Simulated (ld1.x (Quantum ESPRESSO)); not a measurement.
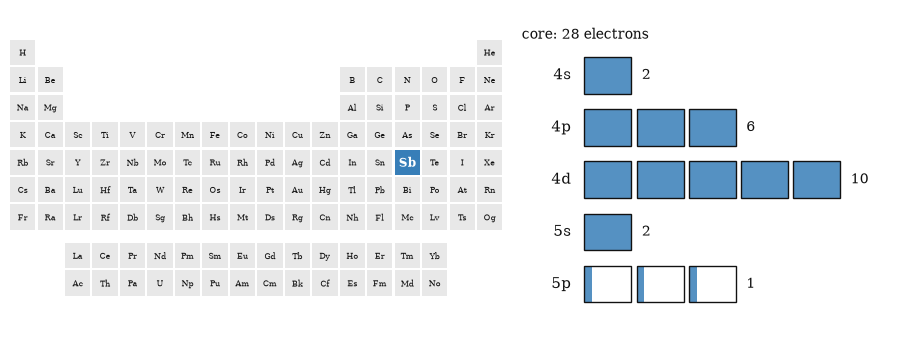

Left, the place of antimony in the periodic table; right, the valence shells of the reference configuration: a box for each of the 2l + 1 orbitals, shaded by the share of the shell that is filled, with the electron count at the right.

## Sb: pseudopotential generation (part 1 of 2)

Antimony (Sb, Z = 51), core [Ar] 3d10, reference valence 4s2 4p6 4d10 5s2 5p1 (an ion of charge +2), valence charge 23. Computed at this level: TM potential, PBE, scalar-relativistic, made with ld1.x (Quantum ESPRESSO) 7.5.

Input:
```
 &input
   title='Sb', zed=51., rel=1, dft='PBE', iswitch=3,
   config='[Kr] 4d10 5s2 5p1',
   nld=3, rlderiv=1.20, eminld=-14.0, emaxld=5.0, deld=0.04
 /
 &inputp
   pseudotype=2, tm=.true., lloc=0,
   nlcc=.false.,
   file_pseudopw='Sb.UPF', file_wfcaegen='ae.wfc', file_wfcncgen='nc.wfc', file_beta='beta', file_chi='chi'
 /
3
4P  2  1   6.00   0.00  1.10  1.10  0.0
4D  3  2  10.00   0.00  1.05  1.05  0.0
4S  1  0   2.00   0.00  0.80  0.80  0.0
 &test
   configts(1)='4s2 4p6 4d10 5s2 5p1'
 /
```

Input of the test run:
```
 &input
   title='Sb', zed=51., rel=1, dft='PBE', iswitch=2,
   config='[Kr] 4d10 5s2 5p1'
 /
 &test
   file_pseudo='Sb.UPF', nconf=8,
   configts(1)='4s2 4p6 4d10 5s2 5p1',
   configts(2)='4s2 4p6 4d10 5s2 5p3',
   configts(3)='4s2 4p6 4d10 5s2 5p2',
   configts(4)='4s2 4p6 4d10 5s2 5p0',
   configts(5)='4s2 4p6 4d10 5s1 5p4',
   configts(6)='4s2 4p6 4d10 5s0 5p5',
   configts(7)='4s2 4p6 4d10 5s1 5p3',
   configts(8)='4s2 4p6 4d9 5s2 5p3'
 /
```

Hardware: 1 CPU thread, shared host.

Launched with:
```bash
ld1.x < Sb.in > Sb.out
```

The program's output:
```
     Program LD1 v.7.5
     --------------------------- All-electron run ----------------------------

     Sb
     scalar relativistic calculation

     atomic number is 51.00
     dft =PBE   lsd =0 sic =0 latt =0  beta=0.20 tr2=1.0E-14
     Exchange-correlation= PBE
                           (   1   4   3   4   0   0   0)
     mesh =1243 r(mesh) =  98.80758 a.u. xmin = -7.00 dx = 0.01250
     1 Ry =  13.60569312 eV, c = 137.03599908

     n l     nl                  e(Ry)          e(Ha)          e(eV)
     1 0     1S 1( 2.00)     -2228.8101     -1114.4051    -30324.5064
     2 0     2S 1( 2.00)      -340.3153      -170.1576     -4630.2254
     2 1     2P 1( 6.00)      -305.6506      -152.8253     -4158.5889
     3 0     3S 1( 2.00)       -67.8144       -33.9072      -922.6621
     3 1     3P 1( 6.00)       -56.5154       -28.2577      -768.9314
     4 0     4S 1( 2.00)       -12.2945        -6.1473      -167.2757
     4 1     4P 1( 6.00)        -8.8359        -4.4180      -120.2191
     3 2     3D 1(10.00)       -39.2777       -19.6389      -534.4009
     4 2     4D 1(10.00)        -3.8115        -1.9058       -51.8583
     5 0     5S 1( 2.00)        -2.1620        -1.0810       -29.4161
     5 1     5P 1( 1.00)        -1.4759        -0.7380       -20.0809

     final scf error:  9.0E-15 reached in  24 iterations

     Etot =  -12961.123165 Ry,   -6480.561582 Ha, -176345.064312 eV

     Ekin =   13556.341103 Ry,    6778.170551 Ha,  184443.416914 eV
     Encl =  -31281.693787 Ry,  -15640.846894 Ha, -425609.126034 eV
     Eh   =    5103.429201 Ry,    2551.714601 Ha,   69435.691589 eV
     Exc  =    -339.199682 Ry,    -169.599841 Ha,   -4615.046780 eV

     normalization and overlap integrals

     s(1S/1S) =  1.000000  <r> =   0.0284  <r2> =    0.0011  r(max) =   0.0184
     s(2S/2S) =  1.000000  <r> =   0.1226  <r2> =    0.0177  r(max) =   0.1034
     s(2P/2P) =  1.000000  <r> =   0.1071  <r2> =    0.0140  r(max) =   0.0826
     s(3S/3S) =  1.000000  <r> =   0.3305  <r2> =    0.1249  r(max) =   0.2991
     s(3P/3P) =  1.000000  <r> =   0.3287  <r2> =    0.1254  r(max) =   0.2918
     s(4S/4S) =  1.000000  <r> =   0.7907  <r2> =    0.7069  r(max) =   0.7266
     s(4P/4P) =  1.000000  <r> =   0.8520  <r2> =    0.8284  r(max) =   0.7639
     s(3D/3D) =  1.000000  <r> =   0.3054  <r2> =    0.1106  r(max) =   0.2449
     s(4D/4D) =  1.000000  <r> =   1.0249  <r2> =    1.2378  r(max) =   0.8442
     s(5S/5S) =  1.000000  <r> =   2.0882  <r2> =    4.9072  r(max) =   1.8325
     s(5P/5P) =  1.000000  <r> =   2.4975  <r2> =    7.0536  r(max) =   2.1558

     ------------------------ End of All-electron run ------------------------

     --------------------- Generating NC pseudopotential ---------------------

      Generating local pot.: lloc=0, matching radius rcloc =   0.8000

      Wfc   4P  rcut= 1.098  Using Troullier-Martins method

      Wfc   4D  rcut= 1.044  Using Troullier-Martins method

     ------------------- End of pseudopotential generation -------------------

     --------------------------- All-electron run ----------------------------

     Sb
     scalar relativistic calculation

     atomic number is 51.00
     dft =PBE   lsd =0 sic =0 latt =0  beta=0.20 tr2=1.0E-14
     Exchange-correlation= PBE
                           (   1   4   3   4   0   0   0)
     mesh =1243 r(mesh) =  98.80758 a.u. xmin = -7.00 dx = 0.01250
     1 Ry =  13.60569312 eV, c = 137.03599908

     n l     nl                  e(Ry)          e(Ha)          e(eV)
     1 0     1S 1( 2.00)     -2228.8101     -1114.4051    -30324.5064
     2 0     2S 1( 2.00)      -340.3153      -170.1576     -4630.2254
     2 1     2P 1( 6.00)      -305.6506      -152.8253     -4158.5889
     3 0     3S 1( 2.00)       -67.8144       -33.9072      -922.6621
     3 1     3P 1( 6.00)       -56.5154       -28.2577      -768.9314
     4 0     4S 1( 2.00)       -12.2945        -6.1473      -167.2757
     4 1     4P 1( 6.00)        -8.8359        -4.4180      -120.2191
     3 2     3D 1(10.00)       -39.2777       -19.6389      -534.4009
     4 2     4D 1(10.00)        -3.8115        -1.9058       -51.8583
     5 0     5S 1( 2.00)        -2.1620        -1.0810       -29.4161
     5 1     5P 1( 1.00)        -1.4759        -0.7380       -20.0809

     final scf error:  9.0E-15 reached in  24 iterations

     Etot =  -12961.123165 Ry,   -6480.561582 Ha, -176345.064312 eV

     Ekin =   13556.341103 Ry,    6778.170551 Ha,  184443.416914 eV
     Encl =  -31281.693787 Ry,  -15640.846894 Ha, -425609.126034 eV
     Eh   =    5103.429201 Ry,    2551.714601 Ha,   69435.691589 eV
     Exc  =    -339.199682 Ry,    -169.599841 Ha,   -4615.046780 eV

     normalization and overlap integrals

     s(1S/1S) =  1.000000  <r> =   0.0284  <r2> =    0.0011  r(max) =   0.0184
     s(2S/2S) =  1.000000  <r> =   0.1226  <r2> =    0.0177  r(max) =   0.1034
     s(2P/2P) =  1.000000  <r> =   0.1071  <r2> =    0.0140  r(max) =   0.0826
     s(3S/3S) =  1.000000  <r> =   0.3305  <r2> =    0.1249  r(max) =   0.2991
     s(3P/3P) =  1.000000  <r> =   0.3287  <r2> =    0.1254  r(max) =   0.2918
     s(4S/4S) =  1.000000  <r> =   0.7907  <r2> =    0.7069  r(max) =   0.7266
     s(4P/4P) =  1.000000  <r> =   0.8520  <r2> =    0.8284  r(max) =   0.7639
     s(3D/3D) =  1.000000  <r> =   0.3054  <r2> =    0.1106  r(max) =   0.2449
     s(4D/4D) =  1.000000  <r> =   1.0249  <r2> =    1.2378  r(max) =   0.8442
     s(5S/5S) =  1.000000  <r> =   2.0882  <r2> =    4.9072  r(max) =   1.8325
     s(5P/5P) =  1.000000  <r> =   2.4975  <r2> =    7.0536  r(max) =   2.1558

     ------------------------ End of All-electron run ------------------------

     Computing logarithmic derivative in   1.20556
     Computing logarithmic derivative in   1.20556
     Computing the partial wave expansion
       no projector for channel:   0
     R is outside the sphere for l=    1 j= 0.00
     R is outside the sphere for l=    2 j= 0.00

     ---------------------- Testing the pseudopotential ----------------------

     Sb
     scalar relativistic calculation

     atomic number is 51.00   valence charge is 23.00
     dft =PBE   lsd =0 sic =0 latt =0  beta=0.20 tr2=1.0E-14
     mesh =1243 r(mesh) =  98.80758 xmin = -7.00 dx = 0.01250

     n l     nl             e AE (Ry)        e PS (Ry)    De AE-PS (Ry)
     1 0     4S   1( 2.00)      -12.29454      -12.29491        0.00037
     2 1     4P   1( 6.00)       -8.83594       -8.83601        0.00007
     3 2     4D   1(10.00)       -3.81151       -3.81154        0.00003
     2 0     5S   1( 2.00)       -2.16204       -2.18315        0.02111  !
     3 1     5P   1( 1.00)       -1.47592       -1.49376        0.01784  !

     eps = 6.2E-15  iter = 28

     Etot =  -12961.123165 Ry,   -6480.561582 Ha, -176345.064312 eV
     Etotps =  -477.843626 Ry,    -238.921813 Ha,   -6501.393740 eV

     Ekin =     175.099168 Ry,      87.549584 Ha,    2382.345546 eV
     Encl =    -961.520118 Ry,    -480.760059 Ha,  -13082.147653 eV
     Ehrt =     367.550553 Ry,     183.775277 Ha,    5000.780037 eV
     Ecxc =     -37.209482 Ry,     -18.604741 Ha,    -506.260792 eV
     Epseu=     -21.763748 Ry,     -10.881874 Ha,    -296.110878 eV

     ---------------------- End of pseudopotential test ----------------------
```

Output of the test run (extracts):
```
     ---------------------- Testing the pseudopotential ----------------------

     Sb
     scalar relativistic calculation

     atomic number is 51.00   valence charge is 23.00
     dft =PBE   lsd =0 sic =0 latt =0  beta=0.20 tr2=1.0E-14
     mesh =1243 r(mesh) =  98.80758 xmin = -7.00 dx = 0.01250

     n l     nl             e AE (Ry)        e PS (Ry)    De AE-PS (Ry)
     1 0     4S   1( 2.00)      -12.29454      -12.29491        0.00037
     2 1     4P   1( 6.00)       -8.83594       -8.83601        0.00007
     3 2     4D   1(10.00)       -3.81151       -3.81154        0.00003
     2 0     5S   1( 2.00)       -2.16204       -2.18315        0.02111  !
     3 1     5P   1( 1.00)       -1.47592       -1.49376        0.01784  !

     eps = 6.6E-15  iter = 28

     Etot =  -12961.123165 Ry,   -6480.561582 Ha, -176345.064311 eV
     Etotps =  -477.843626 Ry,    -238.921813 Ha,   -6501.393741 eV

     Ekin =     175.099168 Ry,      87.549584 Ha,    2382.345546 eV
     Encl =    -961.520118 Ry,    -480.760059 Ha,  -13082.147654 eV
     Ehrt =     367.550553 Ry,     183.775277 Ha,    5000.780037 eV
     Ecxc =     -37.209482 Ry,     -18.604741 Ha,    -506.260792 eV
     Epseu=     -21.763748 Ry,     -10.881874 Ha,    -296.110878 eV

     ---------------------- End of pseudopotential test ----------------------

     ---------------------- Testing the pseudopotential ----------------------

     Sb
     scalar relativistic calculation

     atomic number is 51.00   valence charge is 23.00
     dft =PBE   lsd =0 sic =0 latt =0  beta=0.20 tr2=1.0E-14
     mesh =1243 r(mesh) =  98.80758 xmin = -7.00 dx = 0.01250

     n l     nl             e AE (Ry)        e PS (Ry)    De AE-PS (Ry)
     1 0     4S   1( 2.00)      -10.93910      -10.92413       -0.01497  !
     2 1     4P   1( 6.00)       -7.48121       -7.46622       -0.01499  !
     3 2     4D   1(10.00)       -2.46278       -2.44869       -0.01410  !
     2 0     5S   1( 2.00)       -0.94302       -0.95239        0.00937  !
     3 1     5P   1( 3.00)       -0.35484       -0.36035        0.00552  !

     eps = 5.3E-16  iter = 21

     Etot =  -12962.908074 Ry,   -6481.454037 Ha, -176369.349231 eV
     Etotps =  -479.651477 Ry,    -239.825739 Ha,   -6525.990806 eV
     dEtot_ae =      -1.784909 Ry
     dEtot_ps =      -1.807851 Ry,   Delta E=       0.022942 Ry

     Ekin =     176.216364 Ry,      88.108182 Ha,    2397.545773 eV
     Encl =    -992.964783 Ry,    -496.482392 Ha,  -13509.974123 eV
     Ehrt =     397.139861 Ry,     198.569931 Ha,    5403.363081 eV
     Ecxc =     -38.217791 Ry,     -19.108895 Ha,    -519.979534 eV
     Epseu=     -21.825129 Ry,     -10.912564 Ha,    -296.946004 eV

     ---------------------- End of pseudopotential test ----------------------

     ---------------------- Testing the pseudopotential ----------------------

     Sb
     scalar relativistic calculation

     atomic number is 51.00   valence charge is 23.00
     dft =PBE   lsd =0 sic =0 latt =0  beta=0.20 tr2=1.0E-14
     mesh =1243 r(mesh) =  98.80758 xmin = -7.00 dx = 0.01250

     n l     nl             e AE (Ry)        e PS (Ry)    De AE-PS (Ry)
     1 0     4S   1( 2.00)      -11.56579      -11.55759       -0.00821  !
     2 1     4P   1( 6.00)       -8.10774       -8.09942       -0.00832  !
     3 2     4D   1(10.00)       -3.08747       -3.07974       -0.00773  !
     2 0     5S   1( 2.00)       -1.51689       -1.53163        0.01474  !
     3 1     5P   1( 2.00)       -0.88146       -0.89250        0.01104  !

     eps = 4.2E-15  iter = 22

     Etot =  -12962.296789 Ry,   -6481.148394 Ha, -176361.032276 eV
     Etotps =  -479.031860 Ry,    -239.515930 Ha,   -6517.560489 eV
     dEtot_ae =      -1.173624 Ry
     dEtot_ps =      -1.188234 Ry,   Delta E=       0.014610 Ry

     Ekin =     175.802461 Ry,      87.901230 Ha,    2391.914331 eV
     Encl =    -978.419866 Ry,    -489.209933 Ha,  -13312.080448 eV
     Ehrt =     383.133911 Ry,     191.566955 Ha,    5212.802415 eV
     Ecxc =     -37.748969 Ry,     -18.874485 Ha,    -513.600891 eV
     Epseu=     -21.799396 Ry,     -10.899698 Ha,    -296.595895 eV

     ---------------------- End of pseudopotential test ----------------------

     ---------------------- Testing the pseudopotential ----------------------

     Sb
     scalar relativistic calculation

     atomic number is 51.00   valence charge is 23.00
     dft =PBE   lsd =0 sic =0 latt =0  beta=0.20 tr2=1.0E-14
     mesh =1243 r(mesh) =  98.80758 xmin = -7.00 dx = 0.01250

     n l     nl             e AE (Ry)        e PS (Ry)    De AE-PS (Ry)
     1 0     4S   1( 2.00)      -13.10508      -13.11634        0.01126  !
     2 1     4P   1( 6.00)       -9.64541       -9.65603        0.01062  !
     3 2     4D   1(10.00)       -4.61393       -4.62350        0.00957  !
     2 0     5S   1( 2.00)       -2.85948       -2.88836        0.02888  !
     3 1     5P   1( 0.00)       -2.12122       -2.14758        0.02636  !

     eps = 1.0E-15  iter = 22

     Etot =  -12959.328843 Ry,   -6479.664422 Ha, -176320.651321 eV
     Etotps =  -476.026902 Ry,    -238.013451 Ha,   -6476.675950 eV
     dEtot_ae =       1.794322 Ry
     dEtot_ps =       1.816724 Ry,   Delta E=      -0.022402 Ry

     Ekin =     174.097482 Ry,      87.048741 Ha,    2368.716920 eV
     Encl =    -942.729113 Ry,    -471.364556 Ha,  -12826.483005 eV
     Ehrt =     350.952583 Ry,     175.476291 Ha,    4774.953140 eV
     Ecxc =     -36.631571 Ry,     -18.315786 Ha,    -498.397914 eV
     Epseu=     -21.716284 Ry,     -10.858142 Ha,    -295.465091 eV

     ---------------------- End of pseudopotential test ----------------------

     ---------------------- Testing the pseudopotential ----------------------

     Sb
     scalar relativistic calculation

     atomic number is 51.00   valence charge is 23.00
     dft =PBE   lsd =0 sic =0 latt =0  beta=0.20 tr2=1.0E-14
     mesh =1243 r(mesh) =  98.80758 xmin = -7.00 dx = 0.01250

     n l     nl             e AE (Ry)        e PS (Ry)    De AE-PS (Ry)
     1 0     4S   1( 2.00)      -11.04695      -11.02971       -0.01724  !
     2 1     4P   1( 6.00)       -7.58843       -7.57122       -0.01721  !
     3 2     4D   1(10.00)       -2.56549       -2.54935       -0.01614  !
     2 0     5S   1( 1.00)       -1.00144       -1.01034        0.00890  !
     3 1     5P   1( 4.00)       -0.39734       -0.40283        0.00548  !

     eps = 8.4E-15  iter = 16

     Etot =  -12962.311861 Ry,   -6481.155930 Ha, -176361.237344 eV
     Etotps =  -479.051582 Ry,    -239.525791 Ha,   -6517.828813 eV
     dEtot_ae =      -1.188696 Ry
     dEtot_ps =      -1.207956 Ry,   Delta E=       0.019260 Ry

     Ekin =     176.686031 Ry,      88.343016 Ha,    2403.935922 eV
     Encl =    -990.584985 Ry,    -495.292492 Ha,  -13477.595313 eV
     Ehrt =     395.019676 Ry,     197.509838 Ha,    5374.516485 eV
     Ecxc =     -38.111942 Ry,     -19.055971 Ha,    -518.539383 eV
     Epseu=     -22.060363 Ry,     -11.030181 Ha,    -300.146524 eV
```

(Continued in part 2.) Outcome of the run: generated; the pseudo-atom misses its reference levels by up to 0.29 eV (5s, which has no pseudo-wave of its own).

Cost: the run behind this needed 1.7 s of wall time on one thread (processor not recorded).
